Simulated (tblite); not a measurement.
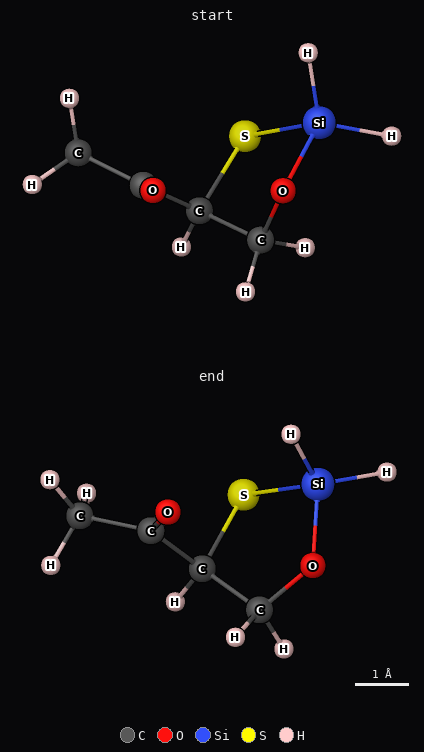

The structure of C4H8O2SSi before (top) and after (bottom) a relaxation, at one scale.

A ball-and-stick model, seen at a tilt.

Theory: tblite, GFN2-xTB geometry optimisation, gas phase. 

### What changed between the two?

The largest move after the best rigid fit is that of an H atom, 0.86 Å. By element the largest moves are H 0.86 Å, O 0.80 Å, C 0.33 Å, S 0.05 Å, Si 0.03 Å. Some distances before and after: O–Si 1.735 → 1.619 Å, C–C 1.468 → 1.502 Å, C–H 1.120 → 1.086 Å, C–C 1.484 → 1.515 Å. Among the angles between lasting bonds that change: C–O–Si 104.7° → 120.1°, C–C–S 111.6° → 101.8°, C–C–S 99.4° → 109.0°. Among other motions, torsion angles change about C–O by about 60°, C–C by about 50°, O–Si by about 45°. After 140 geometry steps the energy has fallen by 0.895 eV. The run took 1.1 s on 1 thread of Arm Neoverse V1, on a shared host.
